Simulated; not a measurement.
# Lattice dynamics of BiSb (model cell, started as wurtzite), part 2 of 3

How does BiSb (model cell, started as wurtzite) vibrate, and is this structure a minimum?

DFT PBEsol, scalar-relativistic, plane waves, PAW.

So far: Set-up; Relaxation, k-mesh 9×9×4, smearing width 0.01 eV.

The structure was built from a prototype and need not be the compound's stable phase.

**3. Relaxation, k-mesh 9×9×6, smearing width 0.1 eV**

The relaxation is repeated from its end, on the mesh and smearing that suit the cell and gap now reached.

Input file input.yaml:

```yaml
crystal:
  lattice:
    - [5.290200689, 0.0, 0.0]
    - [-2.6451003445, 4.5814481878, 0.0]
    - [0.0, 0.0, 6.5754952115]
  atoms:
    - { symbol: Bi, position: [0.3333333333, 0.6666666667, -0.0386395459] }
    - { symbol: Bi, position: [0.6666666667, 0.3333333333, 0.4613604541] }
    - { symbol: Sb, position: [0.3333333333, 0.6666666667, 0.4136395459] }
    - { symbol: Sb, position: [0.6666666667, 0.3333333333, 0.9136395459] }
kpoints:
  mp_grid: { grid: [9, 9, 6] }
hamiltonian:
  xc: pbesol
scf:
  occupations: { method: gaussian, width: 0.1 }
output:
  forces: true
  stress: true
  eigenvalues: true
  write_density: true
  write_potential: true
  elf: true
  volumetric_format: npy
relax:
  adjacent_minimum: "off"
  f_tol: 0.005
  max_steps: 80
  cell: { stress_tol: 0.05 }
```

Command:

```bash
$ dft run input.yaml --threads 4 --pin off --max-ram 7168MiB --backend cpu --events-out ev --progress --plain --runs-dir out
```

Numbers of over 12 decimals in the logs are rounded to 6 here.

The program printed:

```text
[...]
Crystal: 4 atoms, lattice volume = 159.369 Å³
Basis set: ecut = 420 eV, 3087 PW (Γ), exchange–correlation on 72×72×90 points (8 copies of the dense FFT grid, shifted against one another)
Bands: 36, of which v1, the nominal top of the filled ones, is band 30 counted from 1 (29 counted from 0)
Symmetry: 12 space group operations
[...]
k-points: 48 of 486 (time reversal used)
[...]
--- Relaxed structure (3 steps of the walk, 3 accepted, 1 SCFs on fresh bases) ---
[...]
cell:  # Å, volume = 159.8856 Å³
    - [5.296348, 0.0, 0]
    - [-2.648174, 4.586772, 0]
    - [0, 0, 6.581514]
  atoms:
    - { symbol: Bi, position: [0.333333, 0.666667, -0.037662] }
    - { symbol: Bi, position: [0.666667, 0.333333, 0.462338] }
    - { symbol: Sb, position: [0.333333, 0.666667, 0.412662] }
    - { symbol: Sb, position: [0.666667, 0.333333, 0.912662] }
[key lines of the parts left out:]
SCF converged after 5 iterations
Free energy (F): -37299.529791 eV
Fermi energy:    7.491032 eV
P = ⅓ Tr σ = 0.0066 GPa (0.066 kbar)
```

Run time: 24 s. Hardware: 4 threads of Arm Neoverse V2, shared host; peak memory 0.59 GiB; 93 s of CPU time.

Relaxation path:

```
step  energy less that of the first step (eV)  largest force component (eV/Å)  pressure (GPa)  volume (Å³)
   1                                   0.0000                          0.0390            0.06       159.37
   2                                  -0.0004                          0.0070            0.00       159.86
   3                                  -0.0006                          0.0029            0.01       159.89
  4*                                  -0.0007                          0.0029            0.01       159.89
```

Relaxation steps marked * repeat the geometry before them on a plane-wave basis chosen anew for their cell, so energy and pressure can jump there.

Forces are held to the 12 operations that the run works with; a distortion that breaks them can't arise in this run.

```
conventional cell, symmetrised  before  after  change
                         a (Å)   5.290  5.296  +0.1 %
                         b (Å)   5.290  5.296  +0.1 %
                         c (Å)   6.575  6.582  +0.1 %
              volume (Å³/atom)   39.84  39.97  +0.3 %
```

Final coordinates:

```xyz
4
Lattice="5.2963 0.0000 0.0000 -2.6482 4.5868 0.0000 0.0000 0.0000 6.5815" Properties=species:S:1:pos:R:3 pbc="T T T"
Bi    0.0000    3.0578   -0.2479
Bi    2.6482    1.5289    3.0429
Sb    0.0000    3.0578    2.7159
Sb    2.6482    1.5289    6.0067
```

Numbers from this step:

| Property | Result |
| --- | --- |
| pressure | 0.006600 GPa |
| volume per atom | 39.97 Å³ |

In this step the volume went from 39.84 to 39.97 Å³/atom.

**4. Relaxing to small forces for the phonons**

Phonons need a cell at rest on their own settings, so the relaxation is repeated with tight tolerances on forces and stress, using the mesh and the filling of the phonon run that follows.

Input file input.yaml:

```yaml
crystal:
  lattice:
    - [5.2963481023, 0.0, 0.0]
    - [-2.6481740512, 4.5867720039, 0.0]
    - [0.0, 0.0, 6.5815135816]
  atoms:
    - { symbol: Bi, position: [0.3333333333, 0.6666666667, -0.0376618309] }
    - { symbol: Bi, position: [0.6666666667, 0.3333333333, 0.4623381691] }
    - { symbol: Sb, position: [0.3333333333, 0.6666666667, 0.4126618309] }
    - { symbol: Sb, position: [0.6666666667, 0.3333333333, 0.9126618309] }
kpoints:
  mp_grid: { grid: [9, 9, 6] }
hamiltonian:
  xc: pbesol
scf:
  occupations: { method: methfessel_paxton, width: 0.2 }
output:
  forces: true
  stress: true
  eigenvalues: true
relax:
  adjacent_minimum: "off"
  f_tol: 0.001
  max_steps: 60
  cell: { stress_tol: 0.01 }
```

The program printed:

```text
[...]
Crystal: 4 atoms, lattice volume = 159.886 Å³
Basis set: ecut = 420 eV, 3087 PW (Γ), exchange–correlation on 72×72×90 points (8 copies of the dense FFT grid, shifted against one another)
Bands: 36, of which v1, the nominal top of the filled ones, is band 30 counted from 1 (29 counted from 0)
Symmetry: 12 space group operations
[...]
k-points: 48 of 486 (time reversal used)
[...]
cell:  # Å, volume = 160.0614 Å³
    - [5.296702, 2.886926188347149e-11, 1.0848443162104772e-19]
    - [-2.648351, 4.587079, 0]
    - [1.3480831439200402e-19, 0, 6.587867]
  atoms:
    - { symbol: Bi, position: [0.333333, 0.666667, -0.037148] }
    - { symbol: Bi, position: [0.666667, 0.333333, 0.462852] }
    - { symbol: Sb, position: [0.333333, 0.666667, 0.412148] }
    - { symbol: Sb, position: [0.666667, 0.333333, 0.912148] }
[key lines of the parts left out:]
SCF converged after 6 iterations
Free energy (F): -37299.525619 eV
Fermi energy:    7.492346 eV
P = ⅓ Tr σ = 0.0002 GPa (0.002 kbar)
```

Run time: 27 s. Hardware: 4 threads; peak memory 0.59 GiB.

Little changed from the start: no atom moved by 0.005 Å and no cell edge by 0.1 %.

This step gave:

```
pressure        : 1.72e-4 GPa
volume per atom : 40.02 Å³
```

The largest force component left is 0.29 meV/Å and the pressure is 0.000 GPa, within the tolerances set. The cell now holds 40.02 Å³/atom.

**5. Linear response at the zone centre**

The zone centre comes first: it holds the modes that light can see, as far as symmetry allows. No field response is asked, since the mesh shows no gap.

input.yaml, the sections that differ from step 4:

```yaml
crystal:
  lattice:
    - [5.2967024953, 0.0, 0.0]
    - [-2.6483512477, 4.5870789172, 0.0]
    - [0.0, 0.0, 6.5878671839]
  atoms:
    - { symbol: Bi, position: [0.3333333333, 0.6666666667, -0.0371482955] }
    - { symbol: Bi, position: [0.6666666667, 0.3333333333, 0.4628517045] }
    - { symbol: Sb, position: [0.3333333333, 0.6666666667, 0.4121482955] }
    - { symbol: Sb, position: [0.6666666667, 0.3333333333, 0.9121482955] }
output:
  eigenvalues: true
phonons:
  method: dfpt
# kpoints, hamiltonian, scf: as in step 4
# relax: removed
```

The program printed:

```text
[...]
Crystal: 4 atoms, lattice volume = 160.061 Å³
Basis set: ecut = 420 eV, 3089 PW (Γ), exchange–correlation on 72×72×96 points (8 copies of the dense FFT grid, shifted against one another)
Bands: 36, of which v1, the nominal top of the filled ones, is band 30 counted from 1 (29 counted from 0)
Symmetry: 12 space group operations
k-points: 140 of 486 (irreducible under 2 space group operations, time reversal used)
[...]
SCF iter   1: F=—  HF=-37299.528332 eV  |F-HF|=—  |Δ(HF+E_count)|=         —  Δρ=2.17e-3  dr2=5.32e-3  ethr=1.77e-3  ⟨swp⟩=6.4  Hψ=20798  notcnv=0
[...]
SCF iter   9: F=-37299.525619 eV  HF=-37299.525619 eV  |F-HF|=5.09e-11  |Δ(HF+E_count)|=  2.55e-10  S|Δr|=    0.00e0  Δρ=6.23e-8  dr2=6.20e-12  ethr=1.00e-12  ⟨swp⟩=8.0  Hψ=30348  notcnv=0
SCF 1 converged in 9 iterations: F = -37299.525619 eV  dr2 = 6.20e-12
[...]
DFPT response loops at Γ: preconditioner auto → Kerker (q_TF=auto, 2.317 Å⁻¹) (partly filled bands, converged f_vac=0.136); β = 1.00, the filter's whole step (`scf.mixing.beta` (0.50) is not read by the response loops under this deck's `scf.mixing.preconditioner`; to damp them name `kerker` or `kerker_dos`, under which they read `scf.mixing.beta`, and type it under 1.00, their step now; both keys bind the ground state too); Broyden in place of MSR1
SCF converged after 9 iterations
[...]
Free energy (F): -37299.525619 eV
[...]
Internal energy: -37299.528521 eV  (E = F + TS)
E sigma→0 (E₀):  -37299.526345 eV
Entropy (-TS):   0.002902 eV (0.726 meV/atom)
Fermi energy:    7.492346 eV
[...]
--- Band table (eV; the first three rows and the last of 140) ---
  k-point 0: bands = [... 26 lower, 3.9793, 5.6616, 5.6714, 5.6714, 7.4272, 7.4272, 9.5091, 9.5091, ... 2 higher]
  k-point 1: bands = [... 26 lower, 4.0618, 5.5004, 5.5004, 6.0543, 7.5443, 7.5443, 9.1573, 9.2905, ... 2 higher]
  k-point 2: bands = [... 26 lower, 4.3012, 5.1061, 5.1061, 6.5310, 7.8494, 7.8494, 8.1132, 8.8057, ... 2 higher]
  k-point 139: bands = [... 26 lower, 5.5003, 5.5003, 6.5292, 6.5292, 7.7586, 7.7586, 8.6179, 8.6179, ... 2 higher]
--- Phonons (Γ-DFPT): 4 representative perturbations + reference, on 140 of 486 k-points (Σ response iterations 12) ---
  k mesh reduced under 2 symmetry operations, with k and −k counted as one. Each operation leaves every solved perturbation unchanged. A smaller set is not used because it would not reduce the number of displacements times k-points to solve
  ASR residual: 5.434e-5 → 0.000e0 eV/Å²; symmetrization residual: 5.645e-5 eV/Å²
  ASR residual per site (eV/Å²): 5.43e-5 5.43e-5 1.61e-5 1.61e-5
  Γ frequencies (cm⁻¹): -7.90 -7.90 0.00 0.00 0.00 58.22 89.19 89.19 112.32 123.87 123.87 132.86
  non-analytic LO–TO correction: not included (Born effective charges unavailable; polar crystals: no LO–TO splitting at Γ)
```

Wall time 95 s (4 threads); peak memory 2.8 GiB.

The column dr2 measures how far the density is from self-consistency, as an energy; F and HF (Harris–Foulkes) agree once it is small.

Numbers from this step:

```
sum-rule residual before enforcement                    : 5.43e-5 eV/Å²
point group                                             : 6mm
highest optical mode at the zone centre (no LO-TO term) : 132.9 cm⁻¹
lowest optical zone-centre mode                         : -7.9 cm⁻¹
```

Patterns of degenerate modes are one choice out of their space. The modes at Γ (shares of kinetic energy by element, %) (negative means imaginary):

```
mode  frequency (cm⁻¹)  symmetry  Bi %  Sb %
   1              -7.9        E2    62    38
   2              -7.9        E2    62    38
   3               0.0  acoustic    63    37
   4               0.0  acoustic    63    37
   5               0.0  acoustic    63    37
   6              58.2        B1    67    33
   7              89.2        E2    38    62
   8              89.2        E2    38    62
   9             112.3        A1    37    63
  10             123.9        E1    37    63
  11             123.9        E1    37    63
  12             132.9        B1    33    67
```

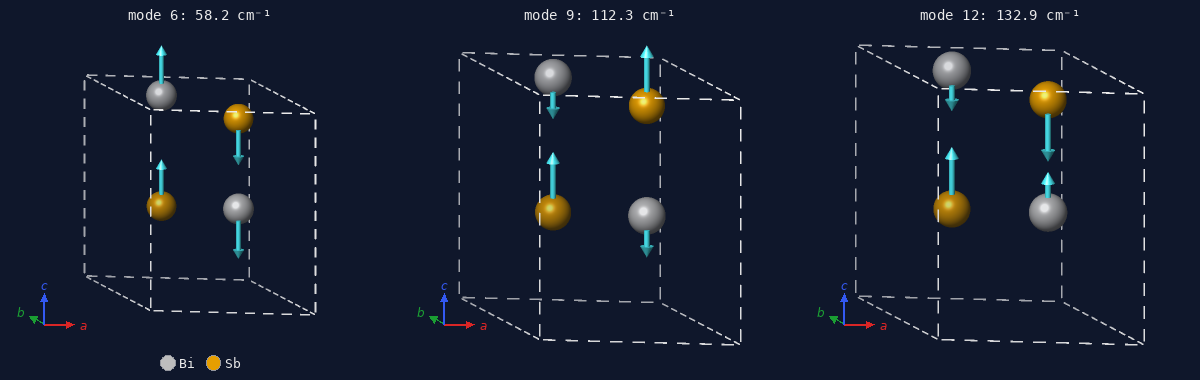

Displacement patterns of modes 6, 9 and 12 at Γ; arrows are exaggerated.

Before it was imposed, the acoustic sum rule was missed by 5.4e-5 eV/Å². Small misses are needed for a sound result but don't prove that mesh and cutoff are converged. The lowest optical mode is slightly imaginary, 7.9i cm⁻¹, too near zero to call.

(Continued in part 3 of 3.)

[Logs are printed without paths, hosts, clocks, repeated set-up lines and the standing remarks that a program may print on its own settings, such as how far it seeks lower states.]

[Hosts, paths, dates, database ids (printed as entryN), source tags and the programs' standing remarks are cut or masked in the printed files.]
